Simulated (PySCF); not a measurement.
## Single-point calculation of CO

CO, computed with RHF-based HF, C def2-TZVPD, O def2-TZVPD; non-relativistic Hamiltonian; density fitting (PySCF 2.14.0).

The geometry comes from this level: PBE0.

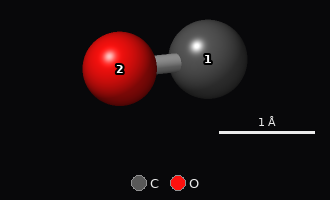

Figure 1. The structure as given in the input (ball-and-stick view, seen at a tilt; atoms are numbered from 1 in the order of the input). Bond lengths as drawn: C–O 1.12 Å.

Input:
```python
from pyscf import gto, scf, dft
mol = gto.M(atom='''
C      0.000000     0.000000    -0.641889
O      0.000000    -0.000000     0.481570''',
    basis={'C': 'def2-TZVPD', 'O': 'def2-TZVPD'},
    charge=0, spin=0)
mf = scf.RHF(mol)
aux = {'C': 'def2-universal-JKFIT', 'O': 'def2-universal-JKFIT'}
mf = mf.density_fit(auxbasis=aux)
mf.conv_tol = 1e-09
mf.diis_space = 10
mf.max_cycle = 60
mf.verbose = 4
mf.kernel()
```

The script is an equivalent of the set-up of the self-consistent field. The run itself was carried out by a driver, which started from the orbitals of the step before it where there was one and computed the further properties.

Launch command:
```bash
OMP_NUM_THREADS=1 python axn.py task.json out
```

Output:
```
init E= -112.776157201926
  HOMO = -0.535921518597675  LUMO = 0.0754540824102001  gap/eV = 16.63638
cycle= 1 E= -112.785424858311  delta_E= -0.00927  |g|= 0.0519  |ddm|=  0.2
  HOMO = -0.558495125312024  LUMO = 0.0758125159086731  gap/eV = 17.26039
cycle= 2 E= -112.785918799485  delta_E= -0.000494  |g|= 0.0276  |ddm|= 0.0523
  HOMO = -0.553761073922143  LUMO = 0.0756997769079213  gap/eV = 17.12850
cycle= 3 E= -112.786077227059  delta_E= -0.000158  |g|= 0.0116  |ddm|= 0.0163
  HOMO = -0.553661902113557  LUMO = 0.0757766085976392  gap/eV = 17.12789
cycle= 4 E= -112.786107100165  delta_E= -2.99e-05  |g|= 0.00215  |ddm|= 0.00971
  HOMO = -0.554290478782541  LUMO = 0.07577660452705  gap/eV = 17.14500
cycle= 5 E= -112.786109058814  delta_E= -1.96e-06  |g|= 0.000482  |ddm|= 0.00353
  HOMO = -0.554246466726941  LUMO = 0.0757788871356908  gap/eV = 17.14386
cycle= 6 E= -112.786109149947  delta_E= -9.11e-08  |g|= 0.000121  |ddm|= 0.000707
  HOMO = -0.554257078026115  LUMO = 0.0757800766428893  gap/eV = 17.14418
cycle= 7 E= -112.786109155464  delta_E= -5.52e-09  |g|= 1.3e-05  |ddm|= 0.000192
  HOMO = -0.554258560454059  LUMO = 0.0757801737282584  gap/eV = 17.14423
Extra cycle  E= -112.78610915551  delta_E= -4.62e-11  |g|= 6.21e-06  |ddm|= 1.35e-05
converged SCF energy = -112.78610915551
```

Key numbers:

| quantity | value |
| --- | --- |
| outcome | converged |
| total energy | −112.786109 hartree |
| HOMO | −15.08 eV |
| LUMO | 2.06 eV |
| dipole moment | 0.24 D |
| hardware | 1 thread of Intel Xeon (Sapphire Rapids), 64 GiB of memory available, shared host |
| peak memory | 0.58 GiB |

Timing: the PySCF run behind this (2 atoms in its input) took 0.2 s on one thread of Intel Xeon Platinum 8488C (Sapphire Rapids). The machine was shared with other jobs, which can slow a run.
